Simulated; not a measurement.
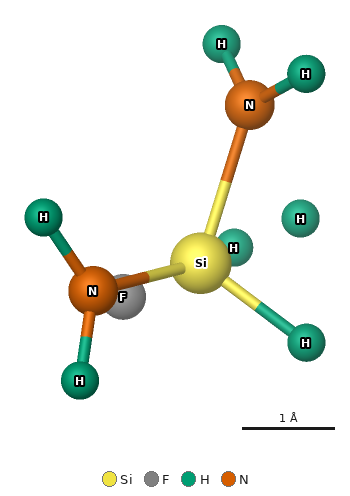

Figure 1. The starting structure (ball-and-stick view, seen at a tilt).

**Geometry relaxation, with input and output: SiN2H7F (part 1 of 2)**

The run: geometry relaxation of SiN2H7F. Method and program: RKS PBE0/6-31G*.

The input holds or restrains some coordinates. It belongs to a series of runs on one base structure; here: pulled along the bonds that form and break, towards end B.

## Input file
```yaml
crystal:
  periodic: [false, false, false]
  atoms:
    - { symbol: Si, position_ang: [0.0, 0.0, 0.0] }
    - { symbol: F, position_ang: [0.0, 0.0, 1.94] }
    - { symbol: H, position_ang: [1.3768, 0.0, -0.4862] }
    - { symbol: "N", position_ang: [-0.8572, 1.4851, -0.6061] }
    - { symbol: H, position_ang: [-1.8773, 1.43, -0.8888] }
    - { symbol: H, position_ang: [-0.3367, 2.4058, -0.6766] }
    - { symbol: "N", position_ang: [-0.8572, -1.4851, -0.6061] }
    - { symbol: H, position_ang: [-1.3922, -2.1014, 0.0704] }
    - { symbol: H, position_ang: [-0.8219, -1.7344, -1.6357] }
    - { symbol: H, position_ang: [0.6549, -1.5365, 0.555] }
    - { symbol: H, position_ang: [0.4962, -1.1642, 1.4751] }
basis:
  gaussian: { orbitals: "6-31G*" }
hamiltonian:
  xc: pbe0
relax:
  f_tol: 0.15
  max_steps: 25
  restrain:
    - { distance: [0, 9], at: 1.46, k: 30.0 }
    - { distance: [10, 1], at: 0.92, k: 30.0 }
    - { distance: [0, 1], at: 2.79, k: 30.0 }
    - { distance: [10, 9], at: 1.86, k: 30.0 }
```

Machine: 1 thread of Arm Neoverse V2, 24 GiB of memory available, shared host.

Command:
```bash
dft run input.yaml --threads 1 --pin off --max-ram 2048MiB --backend cpu --events-out ev --progress --plain --runs-dir out
```

## Log
```
The last accepted step is kept in [file] (removed where the run ends without a failure and the disk answers)
Engine: dft, aarch64-unknown-linux-gnu
Functional definition: PBE0
  parameter a = 0.25
  parameter kappa = 0.804
  parameter beta = 0.06672455060314922
  exchange = (1 - a)*pbe_x(kappa = kappa, mu = beta*pi^2/3) + a*exact_x
  correlation = pbe_c(beta = beta)
871 factors; integrals over basis functions are off by at most 5.6e-4 eV
mean field evaluation 1: about -13667.9455 eV, gradient 6.9e1 eV
mean field evaluation 2: about -13657.4869 eV, gradient 9.5e1 eV
mean field evaluation 4: about -13676.7843 eV, gradient 3.7e0 eV
mean field evaluation 8: about -13676.8288 eV, gradient 4.8e-2 eV
mean field -13676.82875586 eV, -502.6141862902 hartree, gradient 2.5e-5 eV, S^2 0.000000; 0 other end points of the search recorded, 0 dependent functions left out
the calculation of the forces begins
reference -13676.82878043 eV, -502.6141871931 hartree; 22, 22 occupied and 56, 56 virtual orbitals, 871 factors
relax step   1: F+E_penalty+E_count = -13676.82875586 eV  Δ(F+E_penalty+E_count) = +0.000e0 eV  max|allowed force component| = 3.517e0 eV/Å  E_restraint = 25.89940837 eV  max|allowed force component, restraints' pulls added| = 2.511e1 eV/Å  Δτ_max = 0.0000 Å  (25 SCF iters, accepted)
  distance Si 0 - H 9 = 1.7600 Å
  distance H 10 - F 1 = 1.3482 Å
  distance Si 0 - F 1 = 1.9400 Å
  distance H 10 - H 9 = 1.0052 Å
these checks for a lower state are left out or cut short: starts, cluster_reference, orbital_swaps, neighbouring_geometries, increment
871 factors; integrals over basis functions are off by at most 5.1e-4 eV
mean field evaluation 16: about -13674.7553 eV, gradient 1.3e1 eV
mean field -13675.70555004 eV, -502.5729092380 hartree, gradient 7.8e-6 eV, S^2 0.000000; 0 other end points of the search recorded, 0 dependent functions left out
[... from here on the field's lines of each further geometry are left out, up to the last ...]
relax step   2: F+E_penalty+E_count = -13675.70555004 eV  Δ(F+E_penalty+E_count) = +1.123e0 eV  max|allowed force component| = 3.527e0 eV/Å  E_restraint = 11.74851570 eV  max|allowed force component, restraints' pulls added| = 1.610e1 eV/Å  Δτ_max = 0.1958 Å  (36 SCF iters, accepted)
relax step   3: F+E_penalty+E_count = -13675.62565373 eV  Δ(F+E_penalty+E_count) = +7.990e-2 eV  max|allowed force component| = 3.261e0 eV/Å  E_restraint = 3.22878375 eV  max|allowed force component, restraints' pulls added| = 8.725e0 eV/Å  Δτ_max = 0.1948 Å  (34 SCF iters, accepted)
relax step   4: F+E_penalty+E_count = -13676.32259617 eV  Δ(F+E_penalty+E_count) = -6.969e-1 eV  max|allowed force component| = 3.004e0 eV/Å  E_restraint = 0.24146756 eV  max|allowed force component, restraints' pulls added| = 4.110e0 eV/Å  Δτ_max = 0.1962 Å  (30 SCF iters, accepted)
relax step   5: F+E_penalty+E_count = -13677.59491999 eV  Δ(F+E_penalty+E_count) = -1.272e0 eV  max|allowed force component| = 2.143e0 eV/Å  E_restraint = 0.04975785 eV  max|allowed force component, restraints' pulls added| = 1.072e0 eV/Å  Δτ_max = 0.1948 Å  (28 SCF iters, accepted)
relax step   6: F+E_penalty+E_count = -13678.12500951 eV  Δ(F+E_penalty+E_count) = -5.301e-1 eV  max|allowed force component| = 1.861e0 eV/Å  E_restraint = 0.03274910 eV  max|allowed force component, restraints' pulls added| = 9.047e-1 eV/Å  Δτ_max = 0.2000 Å  (27 SCF iters, accepted)
relax step   7: F+E_penalty+E_count = -13678.58408396 eV  Δ(F+E_penalty+E_count) = -4.591e-1 eV  max|allowed force component| = 1.727e0 eV/Å  E_restraint = 0.07351813 eV  max|allowed force component, restraints' pulls added| = 3.229e0 eV/Å  Δτ_max = 0.1949 Å  (28 SCF iters, accepted)
relax step   8: F+E_penalty+E_count = -13678.85395729 eV  Δ(F+E_penalty+E_count) = -2.699e-1 eV  max|allowed force component| = 6.686e-1 eV/Å  E_restraint = 0.03109896 eV  max|allowed force component, restraints' pulls added| = 9.481e-1 eV/Å  Δτ_max = 0.1991 Å  (26 SCF iters, accepted)
relax step   9: F+E_penalty+E_count = -13678.96116289 eV  Δ(F+E_penalty+E_count) = -1.072e-1 eV  max|allowed force component| = 1.053e0 eV/Å  E_restraint = 0.02024881 eV  max|allowed force component, restraints' pulls added| = 8.718e-1 eV/Å  Δτ_max = 0.1922 Å  (27 SCF iters, accepted)
relax step  10: F+E_penalty+E_count = -13679.00700524 eV  Δ(F+E_penalty+E_count) = -4.584e-2 eV  max|allowed force component| = 1.262e0 eV/Å  E_restraint = 0.01211861 eV  max|allowed force component, restraints' pulls added| = 1.044e0 eV/Å  Δτ_max = 0.1906 Å  (28 SCF iters, accepted)
relax step  11: F+E_penalty+E_count = -13679.04294908 eV  Δ(F+E_penalty+E_count) = -3.594e-2 eV  max|allowed force component| = 9.546e-1 eV/Å  E_restraint = 0.02298252 eV  max|allowed force component, restraints' pulls added| = 5.190e-1 eV/Å  Δτ_max = 0.1981 Å  (26 SCF iters, accepted)
relax step  12: F+E_penalty+E_count = -13679.09071027 eV  Δ(F+E_penalty+E_count) = -4.776e-2 eV  max|allowed force component| = 8.157e-1 eV/Å  E_restraint = 0.02164734 eV  max|allowed force component, restraints' pulls added| = 4.464e-1 eV/Å  Δτ_max = 0.1660 Å  (28 SCF iters, accepted)
relax step  13: F+E_penalty+E_count = -13679.12615074 eV  Δ(F+E_penalty+E_count) = -3.544e-2 eV  max|allowed force component| = 1.077e0 eV/Å  E_restraint = 0.03304853 eV  max|allowed force component, restraints' pulls added| = 1.188e0 eV/Å  Δτ_max = 0.1924 Å  (26 SCF iters, accepted)
relax step  14: F+E_penalty+E_count = -13679.16030865 eV  Δ(F+E_penalty+E_count) = -3.416e-2 eV  max|allowed force component| = 1.017e0 eV/Å  E_restraint = 0.03014732 eV  max|allowed force component, restraints' pulls added| = 1.306e0 eV/Å  Δτ_max = 0.1952 Å  (27 SCF iters, accepted)
relax step  15: F+E_penalty+E_count = -13679.20020966 eV  Δ(F+E_penalty+E_count) = -3.990e-2 eV  max|allowed force component| = 9.883e-1 eV/Å  E_restraint = 0.01537703 eV  max|allowed force component, restraints' pulls added| = 4.015e-1 eV/Å  Δτ_max = 0.1995 Å  (25 SCF iters, accepted)
relax step  16: F+E_penalty+E_count = -13679.20829900 eV  Δ(F+E_penalty+E_count) = -8.089e-3 eV  max|allowed force component| = 7.907e-1 eV/Å  E_restraint = 0.01198635 eV  max|allowed force component, restraints' pulls added| = 4.980e-1 eV/Å  Δτ_max = 0.1989 Å  (27 SCF iters, accepted)
relax step  17: F+E_penalty+E_count = -13679.18189818 eV  Δ(F+E_penalty+E_count) = +2.640e-2 eV  max|allowed force component| = 1.067e0 eV/Å  E_restraint = 0.01058134 eV  max|allowed force component, restraints' pulls added| = 1.999e-1 eV/Å  Δτ_max = 0.2000 Å  (26 SCF iters, rejected (line search))
the calculation of the forces begins
reference -13679.21394509 eV, -502.7018403778 hartree; 22, 22 occupied and 56, 56 virtual orbitals, 871 factors
relax step  18: F+E_penalty+E_count = -13679.21392163 eV  Δ(F+E_penalty+E_count) = -5.623e-3 eV  max|allowed force component| = 8.647e-1 eV/Å  E_restraint = 0.01077399 eV  max|allowed force component, restraints' pulls added| = 1.369e-1 eV/Å  Δτ_max = 0.1000 Å  (28 SCF iters, accepted)
```

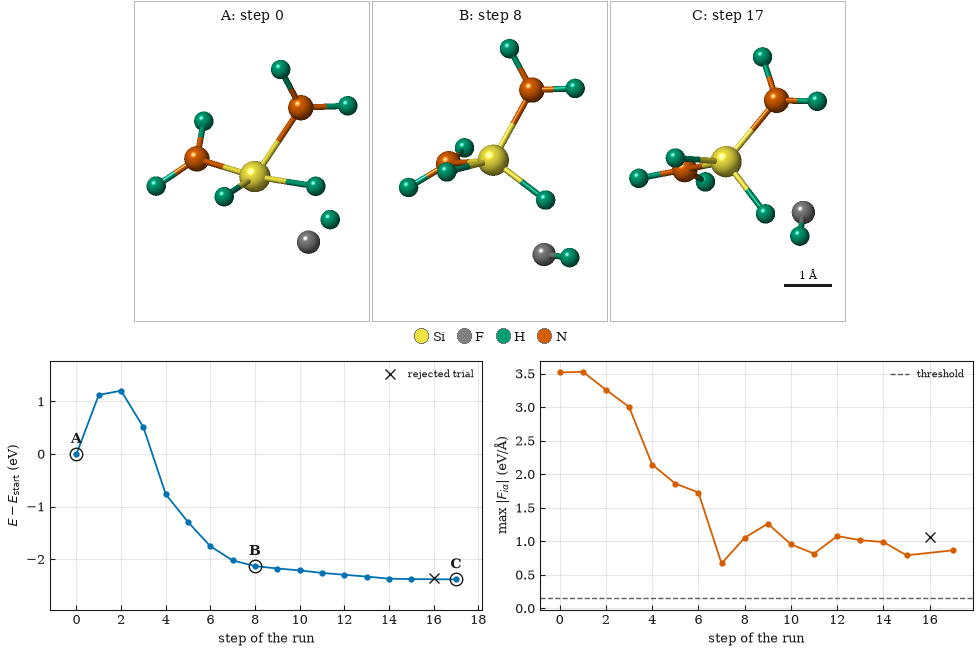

Figure 2. Frames of the restrained relaxation (ball-and-stick view, seen at a tilt) above the curves, on which the letters mark them (the first geometry is step 0 here and step 1 in the log).

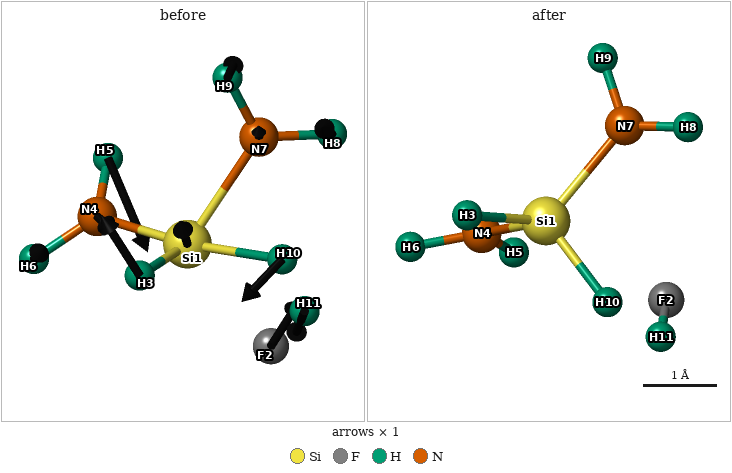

Figure 3. Before (left) and after (right) the restrained relaxation, at one scale (ball-and-stick view, seen at a tilt). The black arrows give the displacements, at true length. After 17 geometry steps the energy has fallen by 2.385 eV. The largest force component goes from 3.5 to 0.86 eV/Å. The line search rejected the trial step at point 16 (counted from 0) and went back. H5 moves most after the best rigid fit: 1.43 Å. By element the largest moves are H 1.43 Å, F 1.11 Å, Si 0.62 Å, N 0.48 Å. Distances before and after: F2–H11 1.348 → 0.931 Å, Si1–H10 1.760 → 1.478 Å, Si1–N4 1.819 → 1.713 Å, Si1–N7 1.819 → 1.716 Å. New bonds form: F2–H11 (1.35 → 0.93 Å). Among the angles that change: N4–Si1–H10 173.4° → 118.3°, N7–Si1–H10 64.4° → 103.2°, H3–Si1–H10 75.8° → 105.0°. (Atoms are counted from 1 in the order of the input.)

```
  distance Si 0 - H 9 = 1.4783 Å
  distance H 10 - F 1 = 0.9308 Å
  distance Si 0 - F 1 = 2.8062 Å
  distance H 10 - H 9 = 1.8585 Å
871 factors; integrals over basis functions are off by at most 4.0e-4 eV
mean field -13679.21392163 eV, -502.7018395158 hartree, gradient 1.2e-5 eV, S^2 0.000000; 1 other end points of the search recorded, 0 dependent functions left out
the calculation of the forces begins
reference -13679.21394509 eV, -502.7018403778 hartree; 22, 22 occupied and 56, 56 virtual orbitals, 871 factors
Total energy: -13679.21394509 eV, -502.7018403778 hartree
Atom 0 at     0.230388    -0.333944    -0.486941 Å, force    -0.140932     0.175860    -0.864719 eV/Å
Atom 1 at    -1.042705    -0.146532     2.006812 Å, force    -0.399538     0.083867     0.392356 eV/Å
Atom 2 at     1.254792    -0.100481    -1.555907 Å, force    -0.002621    -0.018625     0.016493 eV/Å
Atom 3 at    -0.477312     1.218520    -0.337453 Å, force     0.003695    -0.024020     0.065500 eV/Å
Atom 4 at    -1.085675     1.450357     0.434169 Å, force     0.007724    -0.017603    -0.042826 eV/Å
Atom 5 at    -0.055281     2.017644    -0.783463 Å, force     0.011942     0.029326    -0.001603 eV/Å
Atom 6 at    -0.924805    -1.563217    -0.801681 Å, force     0.039569    -0.046058    -0.005429 eV/Å
Atom 7 at    -0.796935    -2.506818    -0.465007 Å, force    -0.039224     0.056873    -0.033655 eV/Å
Atom 8 at    -1.570879    -1.503661    -1.575813 Å, force     0.031349    -0.016885     0.036157 eV/Å
Atom 9 at     0.991529    -0.871669     0.660675 Å, force     0.259394    -0.165360     0.440488 eV/Å
Atom 10 at    -0.137718    -0.360898     2.045608 Å, force     0.228641    -0.057375    -0.002761 eV/Å
Dipole moment:     0.108618    -0.028838     0.019449 e Å
```

## Trajectory as extended XYZ (Å, eV, eV/Å), 18 frames, from step=1 to step=18
```
11
Properties=species:S:1:pos:R:3:forces:R:3 step=1 energy=-13676.82876
Si    0.0000    0.0000    0.0000   -2.2677  -0.4375   0.6507
F     0.0000    0.0000    1.9400   -1.0080   1.8910  -2.0409
H     1.3768    0.0000   -0.4862    0.2947   0.7259  -0.0864
N    -0.8572    1.4851   -0.6061    0.7320  -1.0452   0.3683
H    -1.8773    1.4300   -0.8888    2.0363   0.4572   0.6703
H    -0.3367    2.4058   -0.6766   -1.4071  -1.6261   0.0732
N    -0.8572   -1.4851   -0.6061   -0.6949   0.8739  -0.6691
H    -1.3922   -2.1014    0.0704    1.1294   0.9414  -1.7280
H    -0.8219   -1.7344   -1.6357   -0.7029   0.3902   2.0372
H     0.6549   -1.5365    0.5550    0.5766  -0.3050   3.5175
H     0.4962   -1.1642    1.4751    1.3118  -1.8658  -2.7927
11
Properties=species:S:1:pos:R:3:forces:R:3 step=2 energy=-13675.70555
Si    0.0099   -0.0557   -0.1088   -1.5005  -0.4539   0.8157
F     0.0129   -0.0375    2.0641    0.0018  -0.3367  -1.4365
H     1.3906    0.0075   -0.4952    0.7341   1.0371  -0.6888
N    -0.8479    1.4681   -0.6043    0.7281  -1.2986   0.2812
H    -1.8573    1.4336   -0.8810    1.5447   0.3066   0.6185
H    -0.3490    2.3877   -0.6744   -1.0101  -1.3884   0.0913
N    -0.8746   -1.4871   -0.6239   -1.3100   0.7700  -1.4622
H    -1.3822   -2.0947    0.0546    0.9792   0.5927  -1.3271
H    -0.8336   -1.7363   -1.6253   -0.9889  -0.0159   0.9424
H     0.6595   -1.5310    0.4022    0.6978   0.2268   3.5269
H     0.4570   -1.0554    1.6331    0.1237   0.5605  -1.3615
11
Properties=species:S:1:pos:R:3:forces:R:3 step=3 energy=-13675.62565
Si    0.0266   -0.1206   -0.2416   -0.8088   0.4149   0.8761
F     0.0413   -0.0972    2.2065    0.2673  -0.7803  -0.3655
H     1.4095    0.0266   -0.5157    1.1704   1.2543  -1.2987
N    -0.8369    1.4455   -0.6017    0.7647  -1.4688   0.1649
H    -1.8385    1.4356   -0.8712    1.1299   0.1282   0.5854
H    -0.3595    2.3671   -0.6722   -0.6466  -1.2289   0.0795
N    -0.9060   -1.4830   -0.6570   -2.0663   0.3038  -1.9397
H    -1.3677   -2.0890    0.0373    0.8957   0.3187  -1.0564
H    -0.8542   -1.7437   -1.6276   -1.2606  -0.5456  -0.2408
H     0.6614   -1.5027    0.3022    0.7632   0.5815   3.2606
H     0.4094   -0.9393    1.7820   -0.2089   1.0222  -0.0652
```

Timing: the PBE0/6-31G* relaxation behind this (11 atoms in its input) took 63 s of wall time on one thread of Arm Neoverse V2. The machine was shared, and the program was a development build.
